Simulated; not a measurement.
## Electronic structure of FGeH$_{2}$N in real space

Input

```
crystal:
  periodic: [false, false, false]
  atoms:
    - { symbol: "N", position_ang: [-0.6804, 0.0791, -0.3071] }
    - { symbol: Ge, position_ang: [0.568, -0.1283, 0.9925] }
    - { symbol: F, position_ang: [1.6427, -1.3932, 0.4755] }
    - { symbol: H, position_ang: [0.07833, 0.97058, 1.9378] }
    - { symbol: H, position_ang: [-0.2283, 0.438, -1.1963] }
magnetization:
  spin_polarized: true
basis:
  gaussian: { orbitals: def2-mTZVP }
hamiltonian:
  xc: r2scan
  dispersion: d4
relax:
  f_tol: 0.02
  max_steps: 50
output:
  orbitals: {}
```

Command:

```sh
dft run input.yaml --threads 2 --pin off --max-ram 3072MiB --backend cpu --events-out ev --progress --plain --runs-dir out
```

The fields are those of the relaxed geometry.

The calculation used UKS r2SCAN-D4/def2-mTZVP.

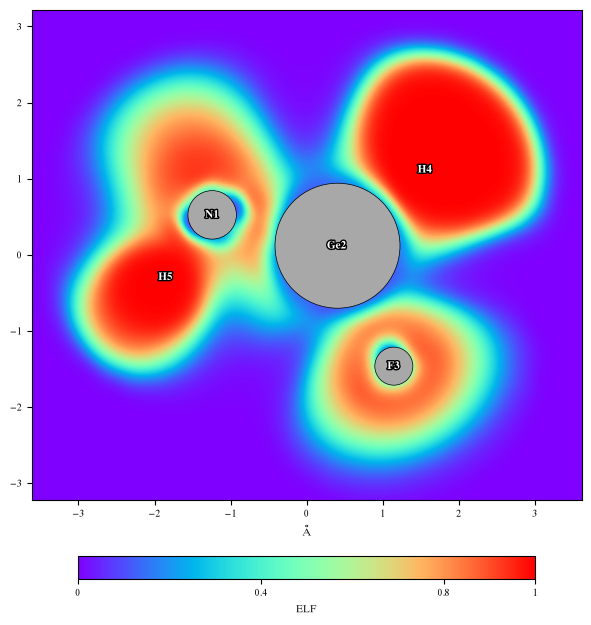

Figure 1. ELF on the molecular plane. Grey discs cover the atomic cores.

Interpret the plot.

Answer. Atoms in the plane: N, Ge, F and H.
Ge–N (1.70 Å): the ELF peaks at about 0.80 in the valence shell of N, 0.6 Å from its nucleus, and is about 0.40 at the midpoint.
Ge–F (1.75 Å): the ELF peaks at about 0.80 in the valence shell of F, 0.5 Å from its nucleus, and is about 0.20 at the midpoint.
N–H (1.02 Å): the ELF climbs to about 1 towards the hydrogen, as it does in any bond to H: a covalent bond by its length.
Ge–H (1.52 Å): the ELF climbs to about 1 towards the hydrogen.
The ELF also peaks beside F3 and N1, away from the bonds: lone-pair regions.

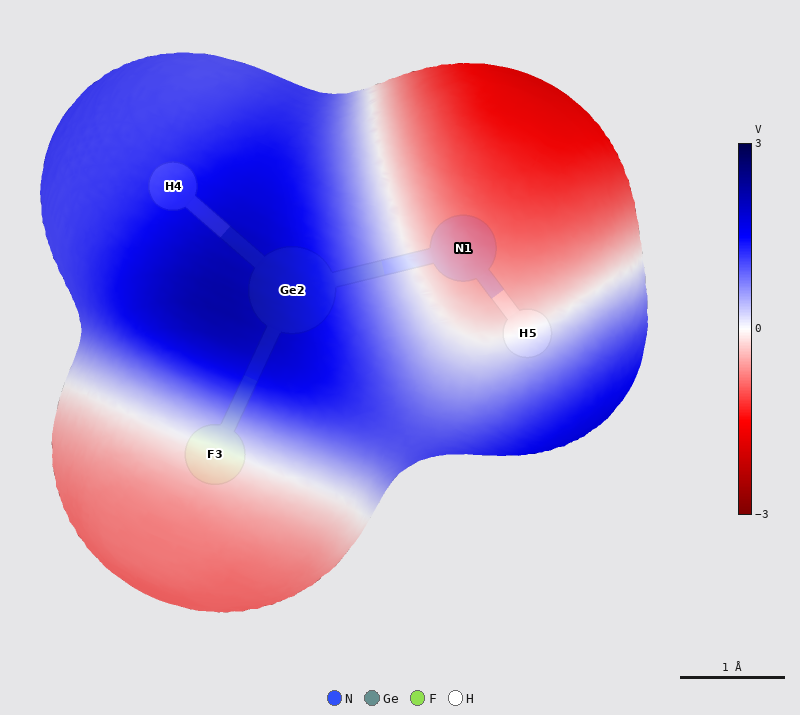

Figure 2. The molecular electrostatic potential painted on the density surface at 0.002 e/bohr³, seen across its widest extent; red is negative and blue positive.

Which sites attract a positive test charge, and which a negative one?

Answer. A positive charge is drawn to the negative regions and a negative charge to the positive ones. The most negative region (about −1.8 V) lies over N1, the most positive (about +2.2 V) over Ge2. N1 is a likely acceptor of a hydrogen bond.

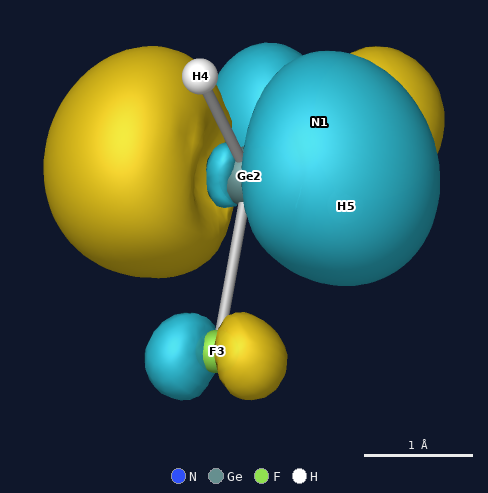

Figure 3. The LUMO at ±0.15 Å⁻³ᐟ² (yellow and cyan are the two phases), seen at an oblique angle.

Describe this orbital and give its energy.

Answer. It lies mainly on Ge2 (about 65 %), N1 (about 25 %) and F3 (about 5 %); it changes sign across the molecular plane (π type); π-antibonding (a node) across N1–Ge2. Its energy is −2.30 eV.

The r2SCAN-D4/def2-mTZVP relaxation behind this (5 atoms in its input) took 32 s of wall time on 2 threads of Arm Neoverse V2, with a peak memory of 0.2 GiB. The host was shared with other jobs. The program was a development build.
